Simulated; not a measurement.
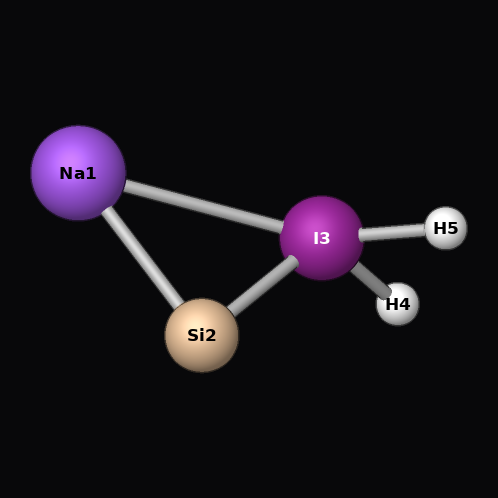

The questions are on Mulliken charges. The geometry was computed by an optimisation with PBE0-D4/def2-TZVP. No frequency run is at hand to confirm it as a minimum. Method: RKS PBE0-D4/def2-TZVP, core potentials on I.

Give the Mulliken charges atom by atom.

```csv
atom,value (e)
Na1,0.35
Si2,−0.38
I3,0.13
H4,−0.05
H5,−0.05
```

Mulliken values depend strongly on the basis set and can even reverse the polarity of a bond.

Cost: the PBE0-D4/def2-TZVP run behind this (5 atoms in its input) took 33 s of wall time on 2 threads of Arm Neoverse V2. The host was shared with other jobs. The program was a development build.
